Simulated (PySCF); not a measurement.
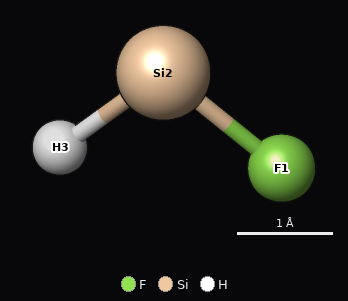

The structure as given in the input (ball-and-stick view, seen at a tilt; atoms are numbered from 1 in the order of the input).

# SiHF: X-ray absorption calculation

The run: X-ray absorption calculation of SiHF, SMILES F[SiH]. Method and program: core-valence-separated TDA BHandHLYP/aug-pcX-1 H:pcseg-1 Si:def2-SVPD, K edges, non-relativistic, gas phase (PySCF 2.14.0).

The geometry comes from this level: PBE0-D3(BJ)/def2-SVP.

Input
```
{"job": {"kind": "xas", "xc": "BHandHLYP", "basis": {"default": "aug-pcX-1", "H": "pcseg-1", "Si": "def2-SVPD"}}, "charge": 0, "multiplicity": 1}
F      1.225339    -0.317112     0.000958
Si    -0.063664     0.689692    -0.014494
H     -1.155664    -0.407519    -0.005644
```

The first line tells a small driver script what to run in PySCF; the rest is the geometry in Å.

Machine: 1 CPU thread, shared host.

Command:
```bash
OMP_NUM_THREADS=1 python <driver script> task.json out
```

Output
```
coarse grid: 3336 points
cycle   1  E = -389.7175733390  dE = -1.164e-01  |g| = 5.108e-01  |ddm| = 1.556e+00
cycle   2  E = -389.6901401606  dE =  2.743e-02  |g| = 7.156e-01  |ddm| = 7.803e-01
cycle   3  E = -389.7655321728  dE = -7.539e-02  |g| = 2.100e-02  |ddm| = 3.525e-01
cycle   4  E = -389.7656763224  dE = -1.441e-04  |g| = 5.689e-03  |ddm| = 5.867e-02
cycle   5  E = -389.7656863010  dE = -9.979e-06  |g| = 8.343e-04  |ddm| = 1.569e-02
final grid: 28904 points
cycle   6  E = -389.7880978487  dE = -1.665e-05  |g| = 1.107e-03  |ddm| = 4.928e-03
cycle   7  E = -389.7880978957  dE = -4.699e-08  |g| = 3.414e-04  |ddm| = 9.491e-04
cycle   8  E = -389.7880979001  dE = -4.460e-09  |g| = 3.224e-04  |ddm| = 3.855e-04
cycle   9  E = -389.7880979147  dE = -1.452e-08  |g| = 1.724e-05  |ddm| = 1.532e-04
cycle  10  E = -389.7880979149  dE = -2.050e-10  |g| = 2.955e-06  |ddm| = 6.584e-05
```

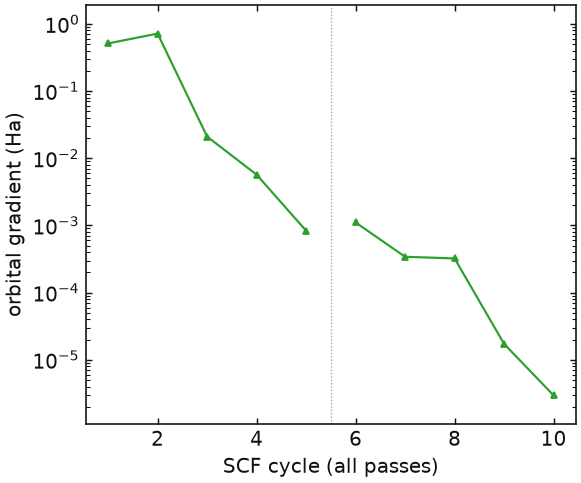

Convergence of the self-consistent field: orbital gradient against the SCF cycle. The dotted line marks the change from a coarse to the final integration grid. The first 5 cycles use a coarse grid, the final grid takes over at cycle 6, and the field converges after 10 cycles in all.

```
converged SCF energy = -389.7880979149

F K edge
   eV          f      from atoms
  682.294   0.01455   F0
  685.004   0.01151   F0
  687.076   0.00743   F0
  687.605   0.00675   F0
  688.809   0.00573   F0
  689.119   0.00276   F0
  689.147   0.00733   F0
  689.215   0.00586   F0
```

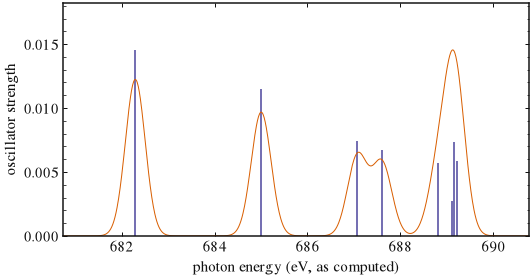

Core excitations at the F K edge, with a Gaussian envelope of 0.5 eV full width. The first lies at 682.29 eV, the strongest at 682.29 eV (f = 0.015).

Summary

```tsv
quantity	value
outcome	converged
total energy	−389.788098 hartree
HOMO	−8.09 eV
LUMO	−1.77 eV
dipole moment	1.25 D
wall time	1.5 s
peak memory	0.28 GiB
```

Hardware: one thread of Intel Xeon at 2.5 GHz. The machine was shared with other jobs.
